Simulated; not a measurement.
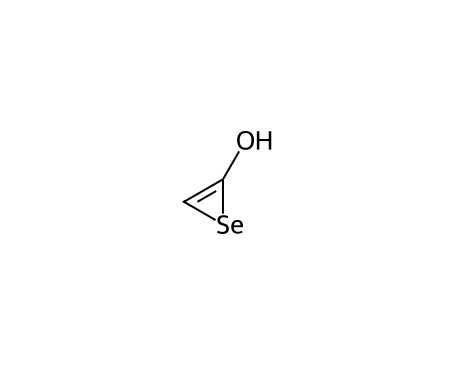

The drawing above gives the connectivity. The computed structure is the end point of a PBE0-D4/def2-TZVP optimisation.

What does the molecule look like in three dimensions?

It has 6 atoms: 2 carbon, 2 hydrogen, 1 oxygen and 1 selenium (C2H2OSe). As SMILES it reads `OC1=C[Se]1`. Independent rings (smallest set): 1 of 3 members. Among its groups: alkene. The point group is Cs. All atoms lie on one plane. Coordination, clear cases only: 1 O bent.

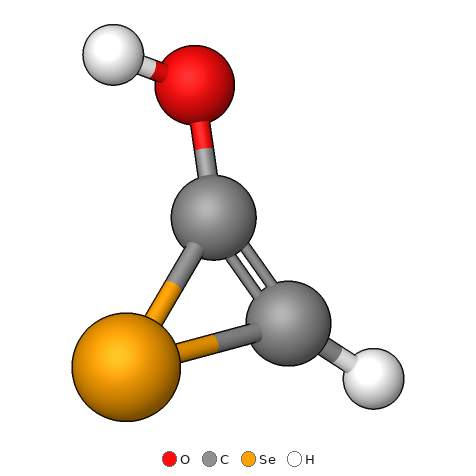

The PBE0-D4/def2-TZVP relaxation behind this (6 atoms in its input) took 22 s of wall time on 2 threads of Arm Neoverse V2. The host was shared, and the program was a development build.
